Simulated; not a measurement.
Consider ZrHgCl₆.

Input

```
crystal:
  lattice:
    - [4.2834673112, 0.0, 0.0]
    - [0.0, 4.2834673112, 0.0]
    - [0.0, 0.0, 9.5409508963]
  atoms:
    - { symbol: Zr, position: [0.0, 0.0, 0.0] }
    - { symbol: Hg, position: [0.0, 0.0, 0.5] }
    - { symbol: Cl, position: [0.5, 0.5, 0.0] }
    - { symbol: Cl, position: [0.5, 0.5, 0.5] }
    - { symbol: Cl, position: [0.5, 0.0, 0.1921088069] }
    - { symbol: Cl, position: [0.5, 0.0, 0.8078911931] }
    - { symbol: Cl, position: [0.0, 0.5, 0.1921088069] }
    - { symbol: Cl, position: [0.0, 0.5, 0.8078911931] }
kpoints:
  mp_grid: { grid: [6, 6, 4] }
  band_path:
    path:
      - [0.0, 0.0, 0.0]
      - [0.0, 0.5, 0.0]
      - [0.5, 0.5, 0.0]
      - [0.0, 0.0, 0.5]
      - [0.0, 0.5, 0.5]
      - [0.5, 0.5, 0.5]
    npoints: 1
hamiltonian:
  xc: r2scan
  dispersion: rvv10
scf:
  occupations: { method: fermi_dirac, width: 0.03 }
  n_extra_bands: 6
output:
  forces: true
  stress: true
  eigenvalues: true
  write_density: true
  write_potential: true
  elf: true
  volumetric_format: npy
```

Command:

```sh
dft run input.yaml --threads 4 --pin off --max-ram 4608MiB --backend cpu --events-out ev --progress --plain --runs-dir out
```

Below, planes, directions and counts refer to the conventional cell (a = 4.28 Å, b = 4.28 Å, c = 9.54 Å, α = 90.00°, β = 90.00°, γ = 90.00°).

Space group P4/mmm; a cell that goes back to a database of computed crystals (as listed there, or changed since), not necessarily the ambient phase; started from the AlSiNi6-123 prototype, which need not be the ambient phase.

Computed with DFT, r2SCAN+rVV10, plane waves, PAW.

Question: What will maps of the valence pseudo-density and electron localisation function show?

Answer: Zr–Cl (2.82 Å): the density is about 0.26 e/Å³ at the midpoint; the ELF peaks at about 0.90 in the valence shell of Cl, 0.8 Å from its nucleus, and is about 0.35 at the midpoint.

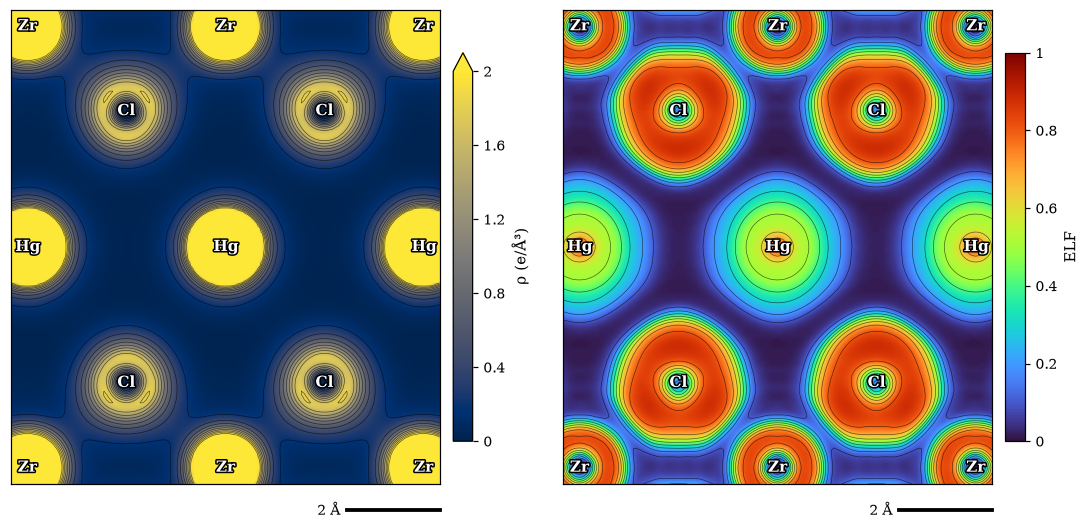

Computed valence pseudo-density and electron localisation function on the (010) plane of the conventional cell, in this order. 

Run time: the r2SCAN+rVV10 single point behind this (8 atoms in its input) took 16 s of wall time on 4 threads of Arm Neoverse V1, with a peak memory of 1.1 GiB. The host was shared, so the time is rough. The program was a development build.
